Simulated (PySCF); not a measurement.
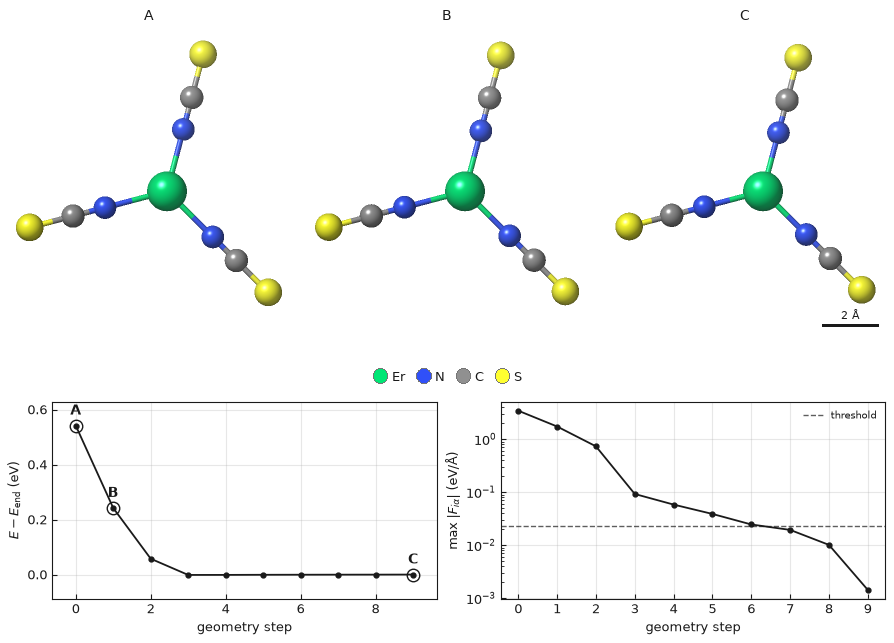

Frames of a relaxation of ErC3N3S3, marked on the history of the run. The picture is a ball-and-stick view, seen face on.

Method: RKS r2SCAN, Er lcecp-1-SVP with ECP57, N def2-SVP, C def2-SVP, S def2-SVP; non-relativistic Hamiltonian with scalar-relativistic core potentials; density fitting (PySCF).

The input:
```
mol = gto.M(atom='''
Er    -0.00000     0.00000    -0.00000
N      2.30872     0.00001    -0.00000
C      3.49874     0.00002    -0.00000
S      5.10874     0.00002    -0.00000
N     -1.15437     1.99941     0.00000
C     -1.74938     3.02999     0.00000
S     -2.55439     4.42428     0.00000
N     -1.15435    -1.99942    -0.00000
C     -1.74935    -3.03000    -0.00000
S     -2.55435    -4.42431    -0.00000''',
    basis={'Er': 'lcecp-1-SVP', 'N': 'def2-SVP', 'C': 'def2-SVP', 'S': 'def2-SVP'},
    ecp={'Er': 'lcecp-1-SVP'},
    charge=0, spin=0)
mf = dft.RKS(mol, xc='R2SCAN')
mf.grids.atom_grid = (50, 194)  # f atoms: at least (60, 302), unpruned
mf = mf.density_fit()  # Er AutoAux, N def2-universal-JKFIT, C def2-universal-JKFIT, S def2-universal-JKFIT
mf.conv_tol = 1e-08; mf.max_cycle = 55
mf.kernel(dm0)
# quasi-Newton relaxation in Cartesian coordinates to a largest gradient under 0.00045 Eh/bohr, steps kept in the point group
```

Launched with:
```bash
OMP_NUM_THREADS=4 python run.py
```

> Describe the path.

The largest moves after the best rigid fit, 0.13 Å, are those of S4, S7 and S10. By element the largest moves are S 0.13 Å, N 0.12 Å, C 0.10 Å. Er stays in place. Among the contacts that change: Er1–N2 2.309 → 2.184 Å, C3–S4 1.610 → 1.584 Å, N2–C3 1.190 → 1.213 Å. After 9 geometry steps the energy has fallen by 0.541 eV. Largest force component: 3.5 eV/Å at the start, 0.0014 eV/Å at the end. From step 0 to 1: N atoms move most (0.06 Å), energy −0.299 eV. From step 1 to 9: C and S atoms move most (0.09 Å), energy −0.242 eV.

```
step  E − E(0), eV  largest force component, eV/Å
   0        0.0000                         3.4555
   1       -0.2994                         1.7397
   2       -0.4838                         0.7351
   3       -0.5427                         0.0928
   4       -0.5426                         0.0585
   5       -0.5422                         0.0390
   6       -0.5419                         0.0247
   7       -0.5418                         0.0195
   8       -0.5416                         0.0102
   9       -0.5414                         0.0014
```

Run time: the PySCF run behind this (10 atoms in its input) took 2 min on 4 threads of Arm Neoverse V1. The host was shared with other jobs, which can slow a run.
